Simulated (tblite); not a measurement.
**Geometry relaxation, with input and output: C₃H₁₄BNSi₂ (part 1 of 3)**

The run: geometry relaxation of C₃H₁₄BNSi₂, SMILES C[SiH2]N([SiH3])B(C)C. Method and program: GFN2-xTB geometry optimisation, gas phase (tblite 0.8.0).

It belongs to a series of runs on one base structure; here: constitutional isomer.

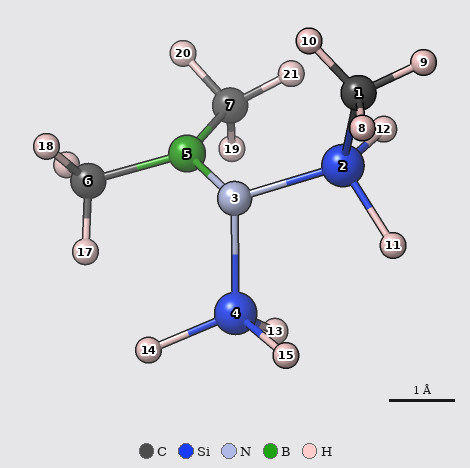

**Figure 1.** The structure as given in the input (ball-and-stick view, seen at a tilt; atoms are numbered from 1 in the order of the input).

Input file:
```
{"job": {"kind": "relax", "xc": "GFN2-xTB", "basis": "xTB"}, "charge": 0, "multiplicity": 1}
C      2.912600     0.868100     0.607800
Si     1.629400    -0.029900    -0.412600
N      0.154500    -0.402000     0.476500
Si    -0.239600    -2.122300     0.155000
B     -1.029500     0.474500     0.161500
C     -2.368800     0.172500     0.974900
C     -1.232400     1.333200    -1.158100
H      3.514200     0.200900     1.263500
H      3.637700     1.294400    -0.125800
H      2.478500     1.701100     1.199400
H      2.251900    -1.336400    -0.761600
H      1.415900     0.645800    -1.674800
H     -0.657900    -2.258700    -1.234300
H     -1.324400    -2.604400     1.003300
H      0.954600    -2.953200     0.413800
H     -3.245900     0.573700     0.447500
H     -2.482900    -0.917500     1.009800
H     -2.317500     0.642500     1.974700
H     -1.878400     0.790800    -1.887900
H     -1.861500     2.208800    -0.848700
H     -0.319500     1.735000    -1.584300
```

The first line tells a small driver script what to run in tblite; the rest is the geometry in Å.

Run as:
```bash
OMP_NUM_THREADS=1 python <driver script> task.json out
```

The program's output:
```
step      E/eV     max force
  0    -576.91701    1.910
  1    -577.10898    1.374
  2    -577.23538    0.951
  3    -577.29396    0.688
  4    -577.36127    0.496
  5    -577.39371    0.478
  6    -577.43547    0.483
  7    -577.46566    0.520
  8    -577.49182    0.439
  9    -577.51064    0.368
 10    -577.53164    0.367
 11    -577.55362    0.411
 12    -577.57532    0.414
 13    -577.59568    0.348
 14    -577.61502    0.385
 15    -577.63429    0.349
 16    -577.65490    0.279
 17    -577.67241    0.260
 18    -577.68655    0.242
 19    -577.70030    0.258
 20    -577.71388    0.333
 21    -577.72938    0.351
 22    -577.74745    0.377
 23    -577.76644    0.342
 24    -577.78240    0.289
 25    -577.79326    0.236
 26    -577.80123    0.209
 27    -577.80976    0.229
 28    -577.82107    0.324
 29    -577.83491    0.408
 30    -577.84767    0.308
 31    -577.85622    0.183
 32    -577.86185    0.195
 33    -577.86735    0.247
 34    -577.87298    0.205
 35    -577.87778    0.138
 36    -577.88086    0.152
 37    -577.88474    0.153
 38    -577.88913    0.146
 39    -577.89340    0.179
 40    -577.89694    0.149
 41    -577.90018    0.149
 42    -577.90333    0.127
 43    -577.90619    0.109
 44    -577.90838    0.099
 45    -577.90997    0.083
 46    -577.91135    0.084
 47    -577.91263    0.072
 48    -577.91363    0.069
 49    -577.91437    0.072
 50    -577.91508    0.067
 51    -577.91600    0.064
 52    -577.91714    0.080
 53    -577.91837    0.089
 54    -577.91958    0.088
 55    -577.92078    0.094
 56    -577.92196    0.076
 57    -577.92311    0.064
 58    -577.92428    0.070
 59    -577.92570    0.085
 60    -577.92764    0.117
 61    -577.93020    0.116
 62    -577.93330    0.112
 63    -577.93706    0.142
 64    -577.94175    0.194
 65    -577.94842    0.205
 66    -577.95570    0.193
 67    -577.96259    0.181
 68    -577.96645    0.163
 69    -577.97057    0.138
 70    -577.97471    0.154
 71    -577.98077    0.154
 72    -577.98515    0.108
 73    -577.98894    0.121
 74    -577.99222    0.133
 75    -577.99601    0.180
 76    -577.99995    0.189
 77    -578.00367    0.206
 78    -578.00744    0.125
 79    -578.00986    0.102
 80    -578.01134    0.104
 81    -578.01363    0.116
 82    -578.01573    0.124
 83    -578.01803    0.088
 84    -578.01970    0.081
 85    -578.02104    0.082
 86    -578.02250    0.105
 87    -578.02432    0.079
 88    -578.02643    0.081
 89    -578.02802    0.066
 90    -578.02914    0.060
 91    -578.03059    0.074
 92    -578.03205    0.069
 93    -578.03318    0.074
 94    -578.03388    0.072
 95    -578.03440    0.056
 96    -578.03494    0.050
 97    -578.03552    0.045
 98    -578.03605    0.051
 99    -578.03657    0.063
100    -578.03711    0.054
101    -578.03765    0.040
102    -578.03808    0.041
103    -578.03839    0.038
104    -578.03867    0.041
105    -578.03910    0.054
106    -578.03986    0.092
107    -578.04103    0.105
108    -578.04239    0.081
109    -578.04333    0.055
110    -578.04387    0.058
111    -578.04436    0.059
112    -578.04514    0.076
113    -578.04620    0.064
114    -578.04733    0.071
115    -578.04846    0.085
116    -578.04978    0.085
117    -578.05157    0.099
118    -578.05366    0.091
119    -578.05524    0.059
120    -578.05606    0.054
121    -578.05652    0.050
122    -578.05694    0.060
123    -578.05743    0.060
124    -578.05818    0.054
125    -578.05887    0.069
126    -578.05954    0.055
127    -578.06005    0.041
128    -578.06028    0.026
129    -578.06036    0.023
130    -578.06045    0.021
131    -578.06055    0.018
132    -578.06063    0.015
133    -578.06068    0.016
134    -578.06074    0.016
135    -578.06080    0.014
136    -578.06086    0.017
137    -578.06092    0.015
138    -578.06096    0.013
139    -578.06099    0.012
140    -578.06103    0.015
141    -578.06107    0.015
142    -578.06110    0.013
143    -578.06113    0.011
144    -578.06116    0.013
145    -578.06120    0.018
146    -578.06125    0.019
147    -578.06129    0.013
148    -578.06132    0.012
149    -578.06135    0.014
150    -578.06139    0.015
151    -578.06144    0.019
152    -578.06150    0.022
153    -578.06158    0.021
154    -578.06167    0.029
155    -578.06179    0.035
156    -578.06195    0.037
157    -578.06214    0.034
158    -578.06233    0.033
159    -578.06253    0.028
160    -578.06272    0.029
161    -578.06286    0.021
162    -578.06293    0.025
163    -578.06299    0.021
164    -578.06304    0.019
165    -578.06317    0.018
166    -578.06322    0.019
167    -578.06328    0.017
168    -578.06332    0.014
169    -578.06335    0.013
170    -578.06338    0.009
```

Trajectory as extended XYZ (Å, eV, eV/Å), 23 of the 171 frames kept, from step=0 to step=170:
```
21
Properties=species:S:1:pos:R:3:forces:R:3 step=0 energy=-576.91701
C     2.9126    0.8681    0.6078    0.9230   0.7180   0.2750
Si    1.6294   -0.0299   -0.4126    0.2700  -0.9490   0.2930
N     0.1545   -0.4020    0.4765   -1.0630   0.2250  -1.5710
Si   -0.2396   -2.1223    0.1550    0.3070   0.3240   0.5510
B    -1.0295    0.4745    0.1615    0.3540  -1.6720   0.1110
C    -2.3688    0.1725    0.9749    0.1360   0.3810  -0.1700
C    -1.2324    1.3332   -1.1581   -0.8200   0.8910   0.7370
H     3.5142    0.2009    1.2635   -0.6640   0.5560  -0.3530
H     3.6377    1.2944   -0.1258   -0.5140  -0.1450   0.7160
H     2.4785    1.7011    1.1994    0.4930  -0.5930  -0.3090
H     2.2519   -1.3364   -0.7616    0.0110   0.3020  -0.0790
H     1.4159    0.6458   -1.6748    0.0360   0.1600  -0.3070
H    -0.6579   -2.2587   -1.2343   -0.0300  -0.0910  -0.1850
H    -1.3244   -2.6044    1.0033    0.0580  -0.0080   0.1270
H     0.9546   -2.9532    0.4138   -0.2900   0.2550   0.0240
H    -3.2459    0.5737    0.4475    0.2170  -0.0480   0.3460
H    -2.4829   -0.9175    1.0098   -0.2020   0.6070   0.5540
H    -2.3175    0.6425    1.9747   -0.2380  -0.6250  -0.4010
H    -1.8784    0.7908   -1.8879    0.8640   0.3130   0.4340
H    -1.8615    2.2088   -0.8487    0.4680  -0.4600  -0.4130
H    -0.3195    1.7350   -1.5843   -0.3170  -0.1430  -0.3800
21
Properties=species:S:1:pos:R:3:forces:R:3 step=8 energy=-577.49182
C     2.9237    0.8990    0.6166   -0.0460  -0.0150   0.0210
Si    1.6847   -0.0665   -0.4650   -0.0010  -0.0220   0.1050
N     0.0917   -0.4618    0.1774   -0.0630  -0.0250   0.0500
Si   -0.2712   -2.1795    0.1556    0.0890   0.0820   0.0650
B    -1.0610    0.3921    0.0921   -0.0470  -0.0820   0.1100
C    -2.3798    0.1532    0.9791    0.1220   0.0710  -0.0120
C    -1.2397    1.4185   -1.1054    0.0020  -0.1600   0.0960
H     3.4623    0.2337    1.2914   -0.0840   0.0890  -0.0800
H     3.6534    1.3405   -0.0640   -0.0600  -0.0690   0.1770
H     2.5084    1.7068    1.2163   -0.0920  -0.1140  -0.1130
H     2.3223   -1.3511   -0.8010    0.0490   0.1050  -0.0100
H     1.4730    0.6614   -1.7082    0.1420   0.1120  -0.2280
H    -0.6651   -2.3436   -1.2393   -0.1440  -0.3890  -0.1450
H    -1.3211   -2.6029    1.0789    0.0720   0.0160   0.0090
H     0.9490   -2.9151    0.4632    0.0110  -0.0450   0.0770
H    -3.2429    0.6098    0.4861    0.0810  -0.1450   0.1680
H    -2.5956   -0.9002    1.1545   -0.0620   0.1740  -0.1220
H    -2.3168    0.5946    1.9776    0.1310   0.0840  -0.1730
H    -1.7780    0.8041   -1.8345   -0.1280   0.2210  -0.0440
H    -1.8660    2.2745   -0.8562    0.0910  -0.0550  -0.1350
H    -0.3403    1.7495   -1.6155   -0.0630   0.1670   0.1870
21
Properties=species:S:1:pos:R:3:forces:R:3 step=15 energy=-577.63429
C     2.8706    0.8939    0.6190    0.0800   0.1140   0.1200
Si    1.6832   -0.0529   -0.5387    0.1080  -0.1550   0.2140
N     0.0796   -0.5146    0.0534   -0.1690   0.0100  -0.0750
Si   -0.2676   -2.2378    0.1162    0.1240   0.0590   0.1960
B    -1.0789    0.3418    0.0430   -0.0120   0.0810   0.0930
C    -2.3609    0.1545    0.9845   -0.0380   0.0190  -0.0040
C    -1.2470    1.4446   -1.0765   -0.0710   0.1300  -0.1810
H     3.3917    0.2425    1.3203   -0.2240  -0.0440  -0.0410
H     3.6550    1.3532    0.0151   -0.1720  -0.0520  -0.0160
H     2.4148    1.6925    1.1989   -0.1080  -0.0570  -0.0490
H     2.3912   -1.3058   -0.8341   -0.0450  -0.0590  -0.0540
H     1.6032    0.6938   -1.7886   -0.0840   0.1100  -0.1710
H    -0.7254   -2.6336   -1.2202    0.0130  -0.0820   0.0080
H    -1.2700   -2.5819    1.1204   -0.0610   0.0410   0.0060
H     0.9527   -2.9176    0.5313    0.1150  -0.0530  -0.0600
H    -3.2431    0.6227    0.5486    0.0810   0.1240  -0.0410
H    -2.6581   -0.8672    1.1962    0.1950  -0.0870   0.0540
H    -2.2076    0.6419    1.9507    0.0870  -0.0530  -0.0910
H    -1.7891    0.9142   -1.8602    0.0100  -0.0330  -0.1870
H    -1.8636    2.3108   -0.8560   -0.0690  -0.0140   0.3420
H    -0.3397    1.8220   -1.5237    0.2400   0.0010  -0.0600
21
Properties=species:S:1:pos:R:3:forces:R:3 step=23 energy=-577.76644
C     2.7236    0.8812    0.6358    0.0450   0.0390   0.0490
Si    1.6590   -0.0806   -0.6259    0.1400  -0.0940   0.1030
N     0.0383   -0.5698   -0.1203    0.0930  -0.2960   0.1450
Si   -0.2208   -2.2934    0.1565    0.0050  -0.0880   0.0300
B    -1.0852    0.3180   -0.0651    0.0910  -0.2510  -0.0120
C    -2.2893    0.1719    0.9598   -0.0530   0.0320   0.1070
C    -1.2347    1.4959   -1.0958    0.0020   0.1770  -0.0920
H     3.1715    0.2167    1.3734   -0.1170   0.0320  -0.0340
H     3.5494    1.3479    0.0961   -0.1060  -0.0840   0.0520
H     2.2174    1.6777    1.1778   -0.1180  -0.1180  -0.0860
H     2.4043   -1.3209   -0.9108   -0.0990   0.0610  -0.0320
H     1.6485    0.7178   -1.8485   -0.1320   0.0470  -0.1670
H    -0.7099   -2.9371   -1.0799    0.0730   0.1520   0.0290
H    -1.2463   -2.5191    1.1820    0.1950  -0.0010   0.0020
H     1.0460   -2.9363    0.5446   -0.1650   0.1550   0.0270
H    -3.1854    0.6748    0.6048   -0.0440  -0.0120  -0.0840
H    -2.5700   -0.8361    1.2361    0.0040  -0.1100  -0.0360
H    -2.0285    0.6724    1.8917    0.1170   0.0440   0.0550
H    -1.7500    1.1209   -1.9823   -0.0360   0.0120   0.0680
H    -1.8414    2.2949   -0.6853   -0.0910   0.1800  -0.0740
H    -0.3054    1.9200   -1.4452    0.1970   0.1220  -0.0510
21
Properties=species:S:1:pos:R:3:forces:R:3 step=31 energy=-577.85622
C     2.5832    0.8463    0.6439   -0.0780  -0.0640  -0.0690
Si    1.6381   -0.1215   -0.6936    0.0150  -0.0960  -0.1070
N     0.0361   -0.6286   -0.1682    0.0080  -0.0130  -0.0730
Si   -0.1892   -2.3331    0.2034    0.0350   0.0660  -0.0140
B    -1.0507    0.2968   -0.1367    0.0660   0.0630   0.0810
C    -2.2131    0.1642    0.9321   -0.0650   0.0340   0.0280
C    -1.1701    1.5699   -1.0886   -0.0670   0.0010  -0.0350
H     2.9484    0.1908    1.4322   -0.0200   0.0580  -0.0610
H     3.4428    1.3213    0.1736   -0.0600   0.0090   0.1730
H     1.9709    1.6150    1.1108    0.0640  -0.0170  -0.0670
H     2.3687   -1.3562   -1.0121    0.0300   0.0680  -0.0390
H     1.5295    0.6906   -1.9101    0.0380  -0.0420  -0.0250
H    -0.6536   -2.9979   -1.0289    0.0010   0.0580   0.1240
H    -1.1430   -2.5141    1.3009    0.0900  -0.0600  -0.0710
H     1.1055   -2.8896    0.6091   -0.0600   0.0280   0.0200
H    -3.1163    0.6745    0.6119   -0.1100   0.0060   0.0180
H    -2.4838   -0.8376    1.2432   -0.0250  -0.0460  -0.0740
H    -1.8695    0.6755    1.8317   -0.0180   0.0600   0.0530
H    -1.6990    1.2752   -1.9960    0.0470  -0.1220  -0.0490
H    -1.7992    2.3393   -0.6439    0.0990   0.0600   0.0830
H    -0.2447    2.0363   -1.4153    0.0090  -0.0520   0.1040
21
Properties=species:S:1:pos:R:3:forces:R:3 step=39 energy=-577.89340
C     2.4925    0.8180    0.6282   -0.0410  -0.0330  -0.0930
Si    1.6345   -0.1487   -0.7715    0.0010  -0.0380  -0.0600
N     0.0249   -0.6320   -0.2254    0.0980   0.0040   0.0450
Si   -0.1544   -2.3163    0.2285   -0.0130  -0.0280  -0.0150
B    -1.0436    0.3101   -0.1433    0.1210   0.0360   0.0300
C    -2.1985    0.1756    0.9317   -0.0200  -0.0220  -0.0070
C    -1.1326    1.6013   -1.0657   -0.0090   0.0230  -0.0180
H     2.7983    0.1636    1.4420   -0.0640   0.0310  -0.0440
H     3.3833    1.3209    0.2626   -0.0090  -0.0220  -0.0020
H     1.8296    1.5764    1.0372    0.0170  -0.0220   0.0180
H     2.3976   -1.3684   -1.1037   -0.0910   0.1510   0.0310
H     1.5050    0.6591   -1.9913    0.0720  -0.0540   0.0220
H    -0.6411   -3.0166   -0.9639   -0.0070  -0.0280  -0.0150
H    -1.0620   -2.5434    1.3472   -0.0760   0.0440   0.0510
H     1.1369   -2.8486    0.6590    0.0880   0.0260  -0.0280
H    -3.1166    0.6759    0.6364   -0.0330   0.0330  -0.0340
H    -2.4514   -0.8384    1.2144   -0.0300  -0.0510   0.0650
H    -1.8408    0.6860    1.8276   -0.0690  -0.0440   0.0610
H    -1.6387    1.3097   -1.9886    0.0470   0.0520   0.0040
H    -1.7445    2.3794   -0.6110    0.0140  -0.0130  -0.0210
H    -0.1872    2.0533   -1.3509    0.0020  -0.0430   0.0110
```

The GFN2-xTB geometry optimisation behind this (21 atoms in its input) needed 4.8 s of wall time on one thread of Intel Xeon at 2.5 GHz, with a peak memory of 0.18 GiB. The host was shared, so the time is rough.
